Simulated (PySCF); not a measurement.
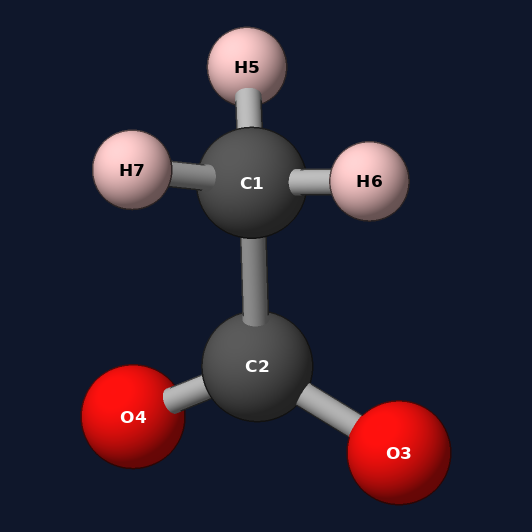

State: charge −1, singlet. Geometry: a frame of a GFN2-xTB molecular-dynamics simulation, not a minimum. Properties computed with GIAO PBE0/pcSseg-1 NMR shielding, non-relativistic, gas phase (PySCF 2.14.0). Principal shieldings σ11 ≤ σ22 ≤ σ33, span Ω = σ33 − σ11, skew κ = 3(σiso − σ22)/Ω.

Which C atom has the most anisotropic shielding?

C2, with a span of 138 ppm.

Give the shielding tensors of the C atoms.

```tsv
atom	σ11	σ22	σ33	σiso	Ω	κ
C1	120.6	162.4	189.0	157.3	68.3	−0.22
C2	−71.2	62.0	66.6	19.2	137.7	−0.93
```

Shieldings and span in ppm.

Cost: the PBE0/pcSseg-1 NMR shielding run behind this (7 atoms in its input) took 2.2 s of wall time on one thread of Arm Neoverse V2, with a peak memory of 0.4 GiB. The host was shared, so the time is rough.
